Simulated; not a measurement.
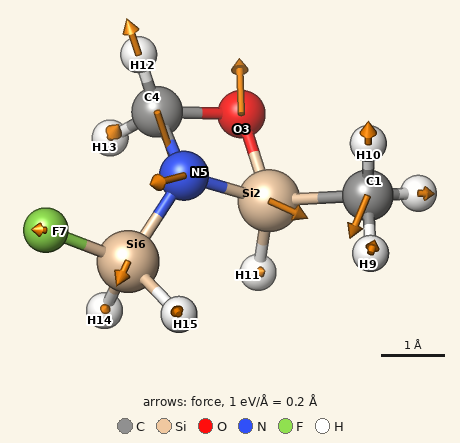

Starting geometry of C2H8FNOSi2 with the computed forces as orange arrows. Style: ball-and-stick. Shown at a tilt.

The run was meant to prepare an end point of a later path (hydrogen shift) calculation, from a guessed geometry; whether the relaxed structure still is that end point isn't judged here.

Level of theory: RKS B3LYP-D4/STO-3G.

Input file:
```yaml
crystal:
  periodic: [false, false, false]
  atoms:
    - { symbol: C, position_ang: [0.1182, -2.3723, 0.1467] }
    - { symbol: Si, position_ang: [-0.3474, -0.6856, -0.5381] }
    - { symbol: O, position_ang: [0.5371, -0.1682, -1.8338] }
    - { symbol: C, position_ang: [0.945, 1.115, -1.1696] }
    - { symbol: "N", position_ang: [0.4804, 0.5874, 0.1344] }
    - { symbol: Si, position_ang: [-0.4878, 1.4428, 1.2418] }
    - { symbol: F, position_ang: [0.3853, 2.6796, 1.7802] }
    - { symbol: H, position_ang: [-0.2233, -3.1106, -0.541] }
    - { symbol: H, position_ang: [-0.4034, -2.4815, 1.1474] }
    - { symbol: H, position_ang: [1.1505, -2.4492, 0.3003] }
    - { symbol: H, position_ang: [-1.7869, -0.411, -0.769] }
    - { symbol: H, position_ang: [1.9534, 1.3672, -1.2447] }
    - { symbol: H, position_ang: [0.2289, 1.9537, -1.6108] }
    - { symbol: H, position_ang: [-1.736, 1.9499, 0.5958] }
    - { symbol: H, position_ang: [-0.8358, 0.5321, 2.3898] }
basis:
  gaussian: { orbitals: STO-3G }
hamiltonian:
  xc: b3lyp
  dispersion: d4
relax:
  f_tol: 0.02
  max_steps: 50
output:
  orbitals: {}
```

Launched with:
```bash
dft run input.yaml --threads 1 --pin off --max-ram 2048MiB --backend cpu --events-out ev --progress --plain --runs-dir out
```

Is this structure relaxed? If not, where do the atoms go?

It isn't relaxed: the largest force vector, on C4, is 6.37 eV/Å. The final displacements have little in common with the starting forces (cosine between the two patterns 0.07). Over 19 accepted moves (20 points after the start) the energy falls by 1.718 eV. Largest force component: 6.2 eV/Å at the start, 0.0088 eV/Å at the end. The line search rejected the trial step at point 10 of the run, counted from 0. The largest move after the best rigid fit is that of H14, 1.65 Å. By element the largest moves are H 1.65 Å, F 1.41 Å, N 0.80 Å, C 0.39 Å, Si 0.31 Å, O 0.22 Å. Some distances before and after: Si2–Si6 2.778 → 3.286 Å, Si2–O3 1.652 → 1.749 Å, Si2–N5 1.661 → 1.744 Å, C4–H12 1.042 → 1.123 Å. Bond angles that change, for instance: Si2–N5–Si6 111.4° → 142.3°, C1–Si2–H11 117.6° → 107.7°, O3–C4–N5 90.0° → 99.1°.

Limits of the set-up: STO-3G is a minimal basis, so the numbers are rough.

Run time: the B3LYP-D4/STO-3G relaxation behind this (15 atoms in its input) needed 1.9 min of wall time on one thread of Arm Neoverse V1, with a peak memory of 0.19 GiB. The host was shared, so the time is rough. The program was a development build.
